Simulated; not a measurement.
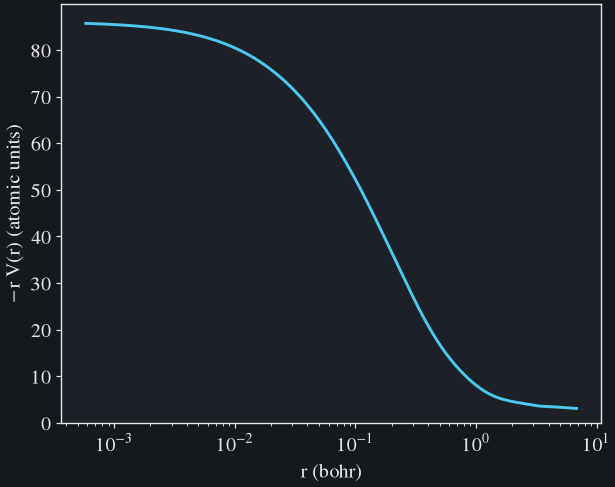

The radon ion Rn³⁺; electrons: [Xe] 4f14 5d10 6s2 6p3 (high spin). Level of theory: scalar-relativistic Kohn-Sham, PBEsol, spin-polarised, spherical densities, point nucleus. Computed with the in-house radial solver.

The plot shows the screened charge −r V(r) of the Kohn-Sham potential of spin up.

### Describe it and give its main numbers.

Close to the nucleus it reaches 85.7, near the nuclear charge 86. It falls through 44.5, midway between the nuclear and the ionic charge, at r = 0.14 bohr, and stands at 3.08 at the end of the plot (r = 6.8 bohr); the net charge is +3. The exact potential would level off one unit above the net charge.

Cost: the run behind this took 0.43 s of wall time on one thread (processor not recorded).
